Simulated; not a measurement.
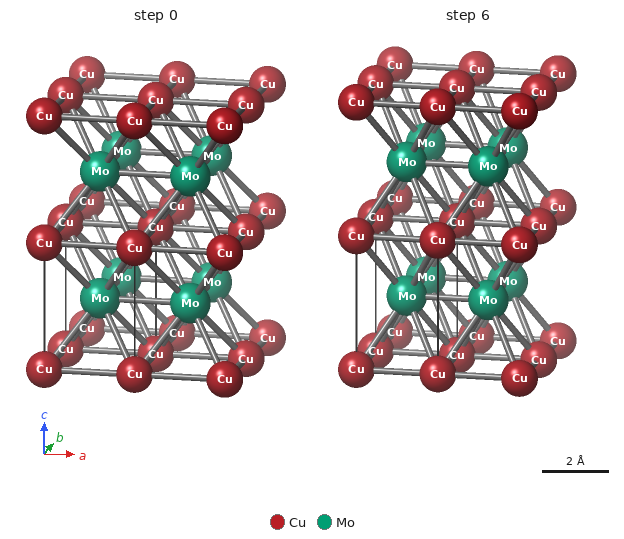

The structure of a crystal of CuMo (a generated structure, set up in P4/mmm) (coarse preliminary run) before (left) and after (right) a relaxation, at one scale.

Style: ball-and-stick. Shown: the cell of the calculation, repeated 2 × 2 × 2 with one cell outlined, slightly off an axis.

These are results of DFT PBE, scalar-relativistic, plane waves, PAW, not measurements.

The input:
```yaml
crystal:
  lattice:
    - [2.83629551, 0.0, 0.0]
    - [0.0, 2.83629551, 0.0]
    - [0.0, 0.0, 3.98628934]
  atoms:
    - { symbol: Cu, position: [0.0, 0.0, 0.0] }
    - { symbol: Mo, position: [0.5, 0.5, 0.5] }
basis:
  ecutwfc: 420
kpoints:
  mp_grid: { grid: [6, 6, 4] }
hamiltonian:
  xc: pbe
scf:
  occupations: { method: gaussian, width: 0.1 }
  lower_state_search: "off"
output:
  forces: true
  stress: true
  eigenvalues: true
relax:
  adjacent_minimum: "off"
  f_tol: 0.04
  max_steps: 70
  cell: { stress_tol: 0.4 }
```

Run as
```bash
dft run input.yaml --threads 1 --pin off --max-ram 2560MiB --backend cpu --events-out ev --progress --plain --runs-dir out
```

> Summarise the run.

The atoms keep their places relative to the cell (all moves are under 0.005 Å). The drawn cell changes as follows: a = b 2.836 → 2.564 Å (−9.6 %), c 3.986 → 4.202 Å (+5.4 %); the volume changes by −13.9 %. Near-neighbour distances that change, for instance: Cu1–Cu1 2.836 → 2.564 Å, Mo2–Mo2 2.836 → 2.564 Å, Cu1–Mo2 2.828 → 2.775 Å. The space group stays P4/mmm (No. 123). Over 5 accepted moves (6 points after the start) the energy falls by 244 meV per atom. All forces vanish by symmetry, so only the cell relaxes. The pressure goes from −22.12 to −0.06 GPa. The SCF was repeated once at an unchanged geometry on a basis and grid sized afresh for the cell, which shifted the energy by 0.9 meV per atom at most. The run took 8 s on 1 thread of Arm Neoverse V2, on a shared host, peak memory 0.3 GiB.

Limits of the set-up: the k-point mesh may be coarse for a cell with partly filled bands.
